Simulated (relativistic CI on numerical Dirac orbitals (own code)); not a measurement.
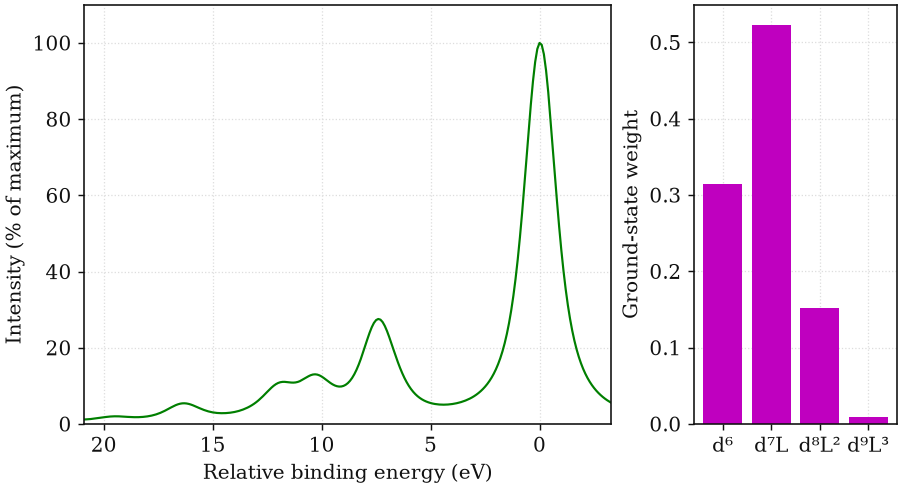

3s photoemission of nominal Ni⁴⁺ (d⁶) with Δ = 0.7, U_dd = 6, U_pd = 6.8, 10Dq = 1.75 (ligand 1), V(eg) = 3, V(t2g) = −1.58 eV, final-state hopping scaled by 1. Charge-transfer multiplet model of a cubic metal–ligand cluster, up to 3 ligand holes (L), atomic integrals computed for Dirac–Coulomb–Breit ions and scaled by 0.9, 20 K, Voigt broadening (Lorentzian 1.4 eV, Gaussian 0.8 eV). Energies are counted from the highest peak in the lower part of the range.

Q: Describe the spectrum and the ground state.

A: The main maxima lie at 0.0 eV (100), 7.4 eV (28) and 10.3 eV (13), heights in % of the largest. The ground state is 31 % d⁶, 52 % d⁷L, 15 % d⁸L² and 1 % d⁹L³, with 6.86 d electrons and S = 0.04.

Note: exchange splitting of an s hole is too large without intra-shell correlation.
